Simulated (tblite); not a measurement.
C₄H₉BrFSi: frequency calculation

System: C₄H₉BrFSi, multiplicity 2.
Method: GFN2-xTB harmonic vibrations, gas phase (tblite 0.8.0).

It belongs to a series of runs on one base structure; here: H removed from sp3 C.

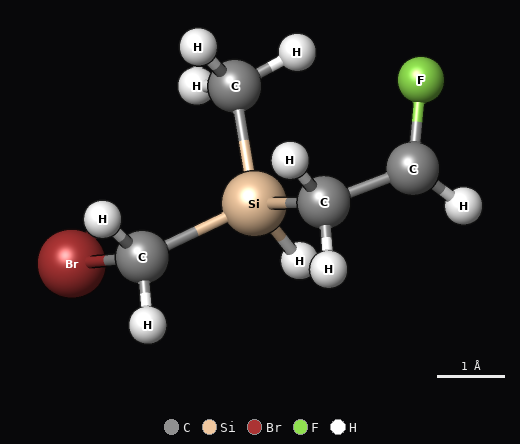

Fig. 1: The structure (ball-and-stick view, seen at a tilt). Bond lengths as drawn: Br–C 1.96 Å, C–C 1.45 Å, C–F 1.36 Å, C–H 1.08 to 1.09 Å, C–Si 1.89 to 1.95 Å and H–Si 1.47 Å.

**The input**
```
{"job": {"kind": "ir", "xc": "GFN2-xTB", "basis": "xTB"}, "charge": 0, "multiplicity": 2}
C     -0.877962     1.558381    -0.022751
Si    -0.288523    -0.231171    -0.211192
C     -1.561056    -1.397483     0.617989
Br    -3.273764    -1.218270    -0.311620
C      1.412006    -0.487479     0.698728
C      2.457226     0.294801     0.057087
F      2.434780     1.636032     0.255868
H     -1.024634     1.823079     1.022856
H     -0.152095     2.253925    -0.433256
H     -1.821384     1.718315    -0.538565
H     -0.137887    -0.656540    -1.609110
H     -1.295650    -2.448772     0.549078
H     -1.761616    -1.155468     1.658576
H      1.686877    -1.539051     0.675631
H      1.297894    -0.176073     1.736780
H      2.898191     0.034719    -0.890027
```

The first line tells a small driver script what to run in tblite; the rest is the geometry in Å.

Run on 1 CPU thread, shared host.

Launched with:
```bash
OMP_NUM_THREADS=1 python <driver script> task.json out
```

**Output**
```
mode    cm-1     km/mol
  1      33.7      5.04
  2      50.2      3.86
  3      67.9      2.74
  4     100.3      1.24
  5     114.8      0.75
  6     127.1      0.82
  7     175.8      1.37
  8     202.4      4.45
  9     246.4      6.52
 10     410.6      3.51
 11     514.2    102.03
 12     563.7     26.04
 13     590.5     50.60
 14     628.1     15.01
 15     650.5     64.11
 16     698.3     61.08
 17     719.9     27.43
 18     765.4     27.53
 19     807.3    136.87
 20     825.1     81.92
 21     835.0    156.63
 22     992.0     70.43
 23    1078.4     12.26
 24    1139.8     63.15
 25    1166.8     11.52
 26    1175.0     25.94
 27    1183.7      8.39
 28    1294.3     98.37
 29    1371.2     30.13
 30    1424.9      9.73
 31    1432.4      7.31
 32    1458.0      1.60
 33    1463.6      2.97
 34    2230.8    235.30
 35    2980.3     12.11
 36    3006.8      6.60
 37    3011.6      2.97
 38    3014.0     19.29
 39    3016.0     13.78
 40    3033.5     15.94
 41    3048.8      7.85
 42    3098.8     34.09
```

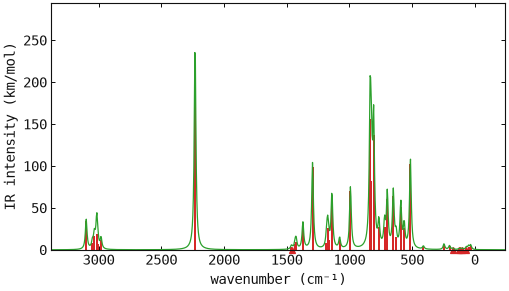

Fig. 2: Harmonic infrared spectrum, unscaled: sticks (degenerate modes added up, dark ones marked on the axis) with a Lorentzian envelope of 16 cm⁻¹ full width, scaled to the tallest stick. 42 modes from 34 to 3099 cm⁻¹, none imaginary. The strongest line is at 2231 cm⁻¹ (235 km/mol).

**Summary**

| quantity | value |
| --- | --- |
| outcome | converged |
| total energy | −642.4117 eV |
| zero-point energy | 72.5480 kcal/mol |
| peak memory | 0.18 GiB |

Timing: the GFN2-xTB harmonic vibrations run behind this (16 atoms in its input) took 0.5 s of wall time on one thread of Arm Neoverse V2. The machine was shared with other jobs.
